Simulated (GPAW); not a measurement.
# O/Co(0001): work function by functional and basis, part 2 of 2

Wanted: work functions and dipole of O/Co(0001), with the cost of each level.

GPAW 26.7.0; GPAW, PAW setups; slab in vacuum, relaxation (the session's first sound run).

So far, upper work function (eV): step 2 (relaxation, PBE, GPAW) 6.81; step 3 (the slab's potential, PBE, GPAW) 6.81; step 4 (OptPBE vdW: xc = "optPBE-vdW", GPAW, PAW setups, GPAW) 7.18.

## (5) Self-consistent run

The same geometry under vdW-DF2, to see how far the functional moves the levels against the vacuum (the van der Waals functionals take revPBE setups).

The input, run.py:

```python
import json
import numpy as np
from ase import Atoms
from gpaw import GPAW, PW

slab = Atoms(
    ['Co', 'Co', 'Co', 'Co', 'O'],
    positions=[
        [2.51000, 1.44915, 8.00000],
        [0.00000, 0.00000, 10.03561],
        [2.51000, 1.44915, 12.04964],
        [-0.00000, -0.00000, 14.21363],
        [1.25500, 0.72457, 15.27208]],
    cell=[[2.51, 0.0, 0.0], [1.255, 2.17372, 0.0], [0.0, 0.0, 23.36634]],
    pbc=[True, True, False],
    magmoms=[1.7, 1.7, 1.7, 1.7, 0.0])

slab.calc = GPAW(mode=PW(500), xc='vdW-DF2', kpts={'size': (14, 14, 1), 'gamma': True},
                 occupations={'name': 'fermi-dirac', 'width': 0.1}, nbands='160%',
                 convergence={'density': 1e-05}, maxiter=200,
                 poissonsolver={'dipolelayer': 'xy'},
                 symmetry={'tolerance': 1e-3}, txt='slab.txt')
result = {}
energy = slab.get_potential_energy()
fermi = slab.calc.get_fermi_level()
v = slab.calc.get_electrostatic_potential().mean((0, 1)) - fermi
n = slab.calc.get_pseudo_density().mean((0, 1))
L = slab.cell[2, 2]
z = np.arange(len(v)) * L / len(v)
low, high = slab.positions[:, 2].min(), slab.positions[:, 2].max()
below, above = np.interp([low - 5.8, high + 5.8], z, v)
slopes = [np.interp(x, z, np.gradient(v, z)) for x in (low - 5.8, high + 5.8)]
eps = np.array([[slab.calc.get_eigenvalues(k, s) for k in range(len(slab.calc.get_ibz_k_points()))]
                for s in range(slab.calc.get_number_of_spins())]) - fermi
top, bottom = eps[eps < 0].max(), eps[eps > 0].min()
dipole = slab.get_dipole_moment()[2]
print(f'energy {energy:.4f} eV, Fermi level {fermi:.4f} eV, dipole {dipole:.5f} e A')
print(f'potential 5.8 A off the faces, from the Fermi level: lower {below:.4f} eV, upper {above:.4f} eV')
print(f'slope of the potential there: lower {slopes[0]:.5f}, upper {slopes[1]:.5f} eV/A')
print(f'nearest levels on the mesh: {top:.4f} and {bottom:.4f} eV')
print('magnetic moment', round(slab.get_magnetic_moment(), 3))
result.update(energy=energy, fermi=fermi, dipole=dipole, below=below, above=above, slopes=slopes, edges=[top, bottom],
              z=z.tolist(), v=v.tolist(), n=n.tolist(), positions=slab.positions.tolist(),
              forces=slab.get_forces(apply_constraint=False).tolist(), moments=slab.get_magnetic_moments().tolist())
json.dump(result, open('result.json', 'w'))
```

Launch:

```console
$ OMP_NUM_THREADS=1 OPENBLAS_NUM_THREADS=1 python run.py
```

The log of the run:

```text
gpaw.KohnShamConvergenceError
```

Wall time 64 min (1 thread of Arm Neoverse N1, shared host); peak memory 0.45 GiB.

The run stopped without converging, so none of its numbers is a property of the system.

## (6) Self-consistent run: xc = "LDA"

The same geometry under LDA, to see how far the functional moves the levels against the vacuum.

run.py, as its differences from that of step 5:

```diff
@@ -17,3 +17,3 @@
 
-slab.calc = GPAW(mode=PW(500), xc='vdW-DF2', kpts={'size': (14, 14, 1), 'gamma': True},
+slab.calc = GPAW(mode=PW(500), xc='LDA', kpts={'size': (14, 14, 1), 'gamma': True},
                  occupations={'name': 'fermi-dirac', 'width': 0.1}, nbands='160%',
```

The log of the run:

```text
energy -42.7930 eV, Fermi level 0.0796 eV, dipole -0.05502 e A
potential 5.8 A off the faces, from the Fermi level: lower 5.3199 eV, upper 7.1512 eV
slope of the potential there: lower 0.00018, upper 0.00063 eV/A
nearest levels on the mesh: -0.0016 and 0.0034 eV
magnetic moment 5.017
```

The job ended after 10 min (1 thread; peak memory 0.29 GiB).

This step gave:

```
dipole along the normal                    : -0.05502 e·Å
levels nearest the Fermi level on the mesh : -0.001563, 0.003385 eV from the Fermi level
upper work function                        : 7.151 eV
lower work function                        : 5.320 eV
site moments                               : 1.720, 1.627, 1.619, 0.1612, -0.008491 μB
sum of the site moments                    : 5.118 μB
```

The electrostatic potential energy of an electron (without an applied field's), less the Fermi level, planar mean oscillates, so the rows of the table below give means over windows of 2.06 Å about each position, cut where the curve ends. Its maxima inside the range that stand out by 2 % of the span (Å: eV): 9.0: -0.247, 11.0: -0.392, 13.1: 0.562, 14.9: -10.1, 22.8: 7.15. Its minima: 8.0: -23.2, 10.0: -23.3, 12.1: -23.4, 14.2: -24.3, 15.2: -16.2.

Table of electrostatic potential energy of an electron (without an applied field's), less the Fermi level, planar mean by z; means over each step:

```
z (Å)  electrostatic potential energy of an electron (without an applied field's), less the Fermi level, planar mean (eV)
 1.03                                                                                                                5.40
 3.09                                                                                                                5.32
 5.15                                                                                                                5.23
 7.21                                                                                                               -5.73
 9.27                                                                                                               -9.99
11.33                                                                                                               -10.2
13.39                                                                                                               -9.09
15.45                                                                                                               -5.65
17.51                                                                                                                7.10
19.57                                                                                                                7.15
21.63                                                                                                                7.15
```

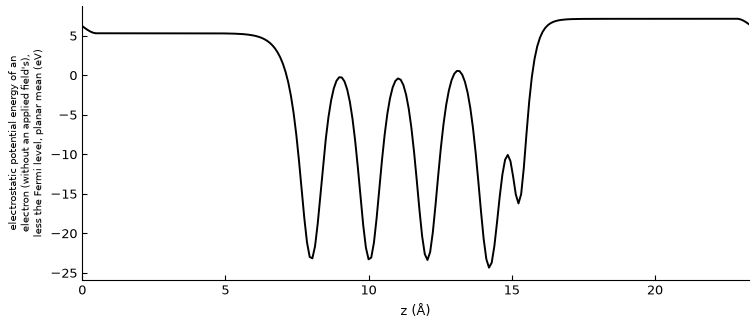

Electrostatic potential energy of an electron (without an applied field's), less the Fermi level, planar mean, plotted against z.

The upper face's work function is 7.151 eV, against 6.809 eV in the first plane-wave PBE run at this geometry.

## (7) Self-consistent run: xc = "RPBE"

The same geometry under RPBE, to see how far the functional moves the levels against the vacuum.

run.py, as its differences from that of step 6:

```diff
@@ -17,3 +17,3 @@
 
-slab.calc = GPAW(mode=PW(500), xc='LDA', kpts={'size': (14, 14, 1), 'gamma': True},
+slab.calc = GPAW(mode=PW(500), xc='RPBE', kpts={'size': (14, 14, 1), 'gamma': True},
                  occupations={'name': 'fermi-dirac', 'width': 0.1}, nbands='160%',
```

The log of the run:

```text
energy -35.3729 eV, Fermi level 0.6136 eV, dipole -0.05631 e A
potential 5.8 A off the faces, from the Fermi level: lower 4.7915 eV, upper 6.6655 eV
slope of the potential there: lower 0.00013, upper 0.00063 eV/A
nearest levels on the mesh: -0.0114 and 0.0038 eV
magnetic moment 5.314
```

Elapsed: 12 min, on 1 thread; peak memory 0.3 GiB.

Numbers from this step:

- dipole along the normal: -0.05631 e·Å
- levels nearest the Fermi level on the mesh: -0.01145, 0.003803 eV from the Fermi level
- upper work function: 6.665 eV
- lower work function: 4.791 eV
- site moments: 1.822, 1.733, 1.773, 0.2181, -0.006704 μB
- sum of the site moments: 5.540 μB

The upper face's work function is 6.665 eV, against 6.809 eV in the first plane-wave PBE run at this geometry.

## (8) Self-consistent run: xc = "revPBE"

The same geometry under revPBE, to see how far the functional moves the levels against the vacuum.

run.py, as its differences from that of step 7:

```diff
@@ -17,3 +17,3 @@
 
-slab.calc = GPAW(mode=PW(500), xc='RPBE', kpts={'size': (14, 14, 1), 'gamma': True},
+slab.calc = GPAW(mode=PW(500), xc='revPBE', kpts={'size': (14, 14, 1), 'gamma': True},
                  occupations={'name': 'fermi-dirac', 'width': 0.1}, nbands='160%',
```

The log of the run:

```text
energy -35.7871 eV, Fermi level 0.5895 eV, dipole -0.05568 e A
potential 5.8 A off the faces, from the Fermi level: lower 4.8160 eV, upper 6.6692 eV
slope of the potential there: lower 0.00014, upper 0.00063 eV/A
nearest levels on the mesh: -0.0145 and 0.0037 eV
magnetic moment 5.295
```

Elapsed: 9.6 min, on 1 thread; peak memory 0.31 GiB.

Numbers from this step:

| Quantity | Value |
| --- | --- |
| dipole along the normal | -0.05568 e·Å |
| levels nearest the Fermi level on the mesh | -0.01447, 0.003680 eV from the Fermi level |
| upper work function | 6.669 eV |
| lower work function | 4.816 eV |
| site moments | 1.815, 1.726, 1.765, 0.2138, -0.006781 μB |
| sum of the site moments | 5.513 μB |

The electrostatic potential energy of an electron (without an applied field's), less the Fermi level, planar mean oscillates, so the rows of the table below give means over windows of 2.06 Å about each position, cut where the curve ends. Its maxima inside the range that stand out by 2 % of the span (Å: eV): 9.0: -0.852, 11.0: -1.01, 13.1: 0.00519, 14.9: -10.5, 22.8: 6.67. Its minima: 8.0: -23.7, 10.0: -23.8, 12.1: -23.9, 14.2: -24.8, 15.2: -16.6.

Electrostatic potential energy of an electron (without an applied field's), less the Fermi level, planar mean against z; means over each step:

```
z (Å)  electrostatic potential energy of an electron (without an applied field's), less the Fermi level, planar mean (eV)
 1.03                                                                                                                4.90
 3.09                                                                                                                4.82
 5.15                                                                                                                4.72
 7.21                                                                                                               -6.25
 9.27                                                                                                               -10.6
11.33                                                                                                               -10.8
13.39                                                                                                               -9.62
15.45                                                                                                               -6.06
17.51                                                                                                                6.62
19.57                                                                                                                6.67
21.63                                                                                                                6.67
```

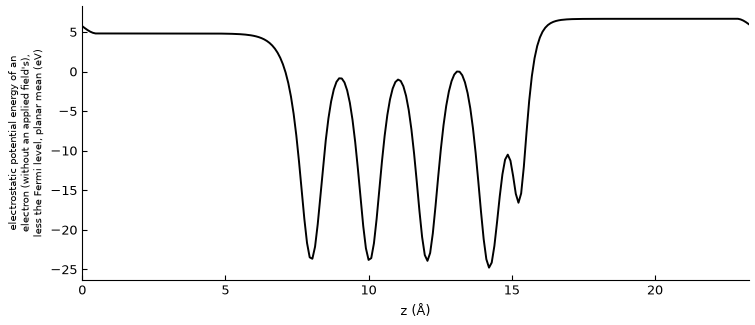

Electrostatic potential energy of an electron (without an applied field's), less the Fermi level, planar mean, plotted against z.

The upper face's work function is 6.669 eV, against 6.809 eV in the first plane-wave PBE run at this geometry.

## (9) Real-space grid: mode = "fd"

A real-space grid is a second complete basis, so it checks the plane-wave result.

run.py, as its differences from that of step 8:

```diff
@@ -3,3 +3,3 @@
 from ase import Atoms
-from gpaw import GPAW, PW
+from gpaw import GPAW
 
@@ -17,3 +17,3 @@
 
-slab.calc = GPAW(mode=PW(500), xc='revPBE', kpts={'size': (14, 14, 1), 'gamma': True},
+slab.calc = GPAW(mode='fd', h=0.18, xc='PBE', kpts={'size': (14, 14, 1), 'gamma': True},
                  occupations={'name': 'fermi-dirac', 'width': 0.1}, nbands='160%',
```

The log of the run:

```text
energy -39.0989 eV, Fermi level -5.8957 eV, dipole -0.05625 e A
potential 5.8 A off the faces, from the Fermi level: lower 4.9603 eV, upper 6.8311 eV
slope of the potential there: lower -0.00005, upper 0.00000 eV/A
nearest levels on the mesh: -0.0201 and 0.0066 eV
magnetic moment 5.248
```

It took 31 min on 1 thread; peak memory 0.83 GiB.

This step gave:

```yaml
dipole_along_the_normal: -0.05625 e·Å
levels_nearest_the_fermi_level_on_the_mesh: -0.02009, 0.006604 eV from the Fermi level
upper_work_function: 6.831 eV
lower_work_function: 4.960 eV
site_moments: 1.801, 1.712, 1.745, 0.2005, -0.006911 μB
sum_of_the_site_moments: 5.451 μB
```

The upper face's work function is 6.831 eV, against 6.809 eV in the first plane-wave PBE run at this geometry.

## (10) Atomic orbitals: mode = "lcao"

Atom-centred orbitals end a few angstrom from the surface, which tests how much the density's tail matters.

run.py, as its differences from that of step 9:

```diff
@@ -17,4 +17,4 @@
 
-slab.calc = GPAW(mode='fd', h=0.18, xc='PBE', kpts={'size': (14, 14, 1), 'gamma': True},
-                 occupations={'name': 'fermi-dirac', 'width': 0.1}, nbands='160%',
+slab.calc = GPAW(mode='lcao', basis='dzp', h=0.18, xc='PBE', kpts={'size': (14, 14, 1), 'gamma': True},
+                 occupations={'name': 'fermi-dirac', 'width': 0.1}, nbands='120%',
                  convergence={'density': 1e-05}, maxiter=200,
```

The log of the run:

```text
energy -35.2230 eV, Fermi level -5.1666 eV, dipole -0.08948 e A
potential 5.8 A off the faces, from the Fermi level: lower 3.6802 eV, upper 6.6530 eV
slope of the potential there: lower 0.00000, upper 0.00000 eV/A
nearest levels on the mesh: -0.0029 and 0.0073 eV
magnetic moment 5.111
```

The job ended after 12 min (1 thread; peak memory 0.23 GiB).

Numbers from this step:

```
dipole along the normal                    : -0.08948 e·Å
levels nearest the Fermi level on the mesh : -0.002887, 0.007269 eV from the Fermi level
upper work function                        : 6.653 eV
lower work function                        : 3.680 eV
site moments                               : 1.731, 1.660, 1.657, 0.1563, -0.008896 μB
sum of the site moments                    : 5.195 μB
```

The upper face's work function is 6.653 eV, against 6.809 eV in the first plane-wave PBE run at this geometry.

## (11) The ladder

Times are for 1 thread of Arm Neoverse N1, shared host. The series side by side:

| no. | run | upper work function (eV) | lower work function (eV) | time | memory (GiB) |
| --- | --- | --- | --- | --- | --- |
| 1 | pw | 6.809 | 4.960 | 14 min | 0.3 |
| 2 | optPBE vdW | 7.184 | 5.135 | 11 min | 0.44 |
| 3 | LDA | 7.151 | 5.320 | 10 min | 0.29 |
| 4 | RPBE | 6.665 | 4.791 | 12 min | 0.3 |
| 5 | revPBE | 6.669 | 4.816 | 9.6 min | 0.31 |
| 6 | fd | 6.831 | 4.960 | 31 min | 0.83 |
| 7 | lcao | 6.653 | 3.680 | 12 min | 0.23 |

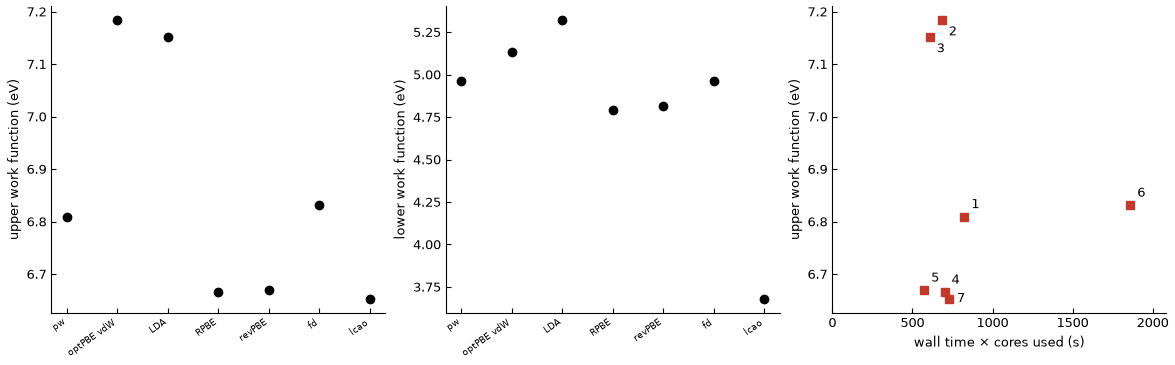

The series as plots; the last panel sets the first result against cost, with the runs numbered as in the table.

## (12) Side by side

Results and costs are gathered.

This step: comparison of work functions, dipole and cost (GPAW 26.7.0).

Ladder, by row:

```
      step  code  work function, upper (eV)  work function, lower (eV)  dipole (e Å)  wall time (s)  peak memory (GiB)  threads
        pw  GPAW                      6.809                       4.96      -0.05556          824.2                0.3        1
optPBE-vdW  GPAW                      7.184                      5.135      -0.06157          683.1               0.44        1
       LDA  GPAW                      7.151                       5.32      -0.05502          607.5               0.29        1
      RPBE  GPAW                      6.665                      4.792      -0.05631          700.7                0.3        1
    revPBE  GPAW                      6.669                      4.816      -0.05568          573.2               0.31        1
        fd  GPAW                      6.831                       4.96      -0.05625           1861               0.83        1
      lcao  GPAW                      6.653                       3.68      -0.08948          726.1               0.23        1
```

## (13) A changed run

One more run, with changed settings.

This step: GPAW, PAW setups; slab in vacuum (GPAW 26.7.0).

run.py, as its differences from that of step 10:

```diff
@@ -3,3 +3,3 @@
 from ase import Atoms
-from gpaw import GPAW
+from gpaw import GPAW, PW
 
@@ -17,5 +17,5 @@
 
-slab.calc = GPAW(mode='lcao', basis='dzp', h=0.18, xc='PBE', kpts={'size': (14, 14, 1), 'gamma': True},
-                 occupations={'name': 'fermi-dirac', 'width': 0.1}, nbands='120%',
-                 convergence={'density': 1e-05}, maxiter=200,
+slab.calc = GPAW(mode=PW(100), xc='PBE', kpts={'size': (14, 14, 1), 'gamma': True},
+                 occupations={'name': 'fermi-dirac', 'width': 0.1}, nbands='160%',
+                 convergence={'density': 1e-05}, maxiter=100,
                  poissonsolver={'dipolelayer': 'xy'},
```

The log of the run:

```text
energy 805.6293 eV, Fermi level 0.4473 eV, dipole 0.01417 e A
potential 5.8 A off the faces, from the Fermi level: lower 14.5645 eV, upper 12.5982 eV
slope of the potential there: lower -0.76685, upper 0.63123 eV/A
nearest levels on the mesh: -0.0015 and 0.0328 eV
magnetic moment -0.0
```

Run time: 2.2 min. Hardware: 1 thread; peak memory 0.13 GiB.

The run finished. A setting was moved off its sound value on purpose, so it serves as a test and not as the result.

The fault put into the input: a cutoff far too low (ecut = 100).

The two runs compared:

| quantity | this run | sound run | difference |
| --- | --- | --- | --- |
| dipole along the normal (e·Å) | 0.014166 | -0.055555 | 0.0697 |
| sum of the site moments (μB) | -1.462e-5 | 5.4415 | -5.44 |

One result that differs is the sum of the site moments, -1.5e-5 μB against 5.44 μB.

## (14) What came out

```
work function, upper and lower face : 6.809 and 4.960 eV
dipole along the normal             : -0.0556 e Å
```

**Reading.** With plane waves and PBE the work function is 6.81 eV on the upper face and 4.96 eV on the lower. The two faces differ by 1.8 eV, the step that the slab's dipole makes (e p/(ε0 A) gives 1.8 eV), so the dipole layer is needed. Over the sound runs of the table the upper face's work function spans 6.653 (lcao) to 7.184 eV (optPBE-vdW). Atomic orbitals miss the plane-wave value by -0.16 eV, since they describe the tail of the density in the vacuum poorly. The cell of 5.46 Å² holds one O, started on one chosen site; other sites and coverages weren't tried. One magnetic start was tried; another order may lie lower. The in-plane lattice was kept as typed, which isn't the functional's own and leaves some strain; spin-orbit coupling and temperature are left out.

[Logs are printed without paths, hosts, clocks, repeated set-up lines and the standing remarks that a program may print on its own settings, such as how far it seeks lower states.]

[Hosts, paths, dates, database ids (printed as entryN), source tags and the programs' standing remarks are cut or masked in the printed files.]
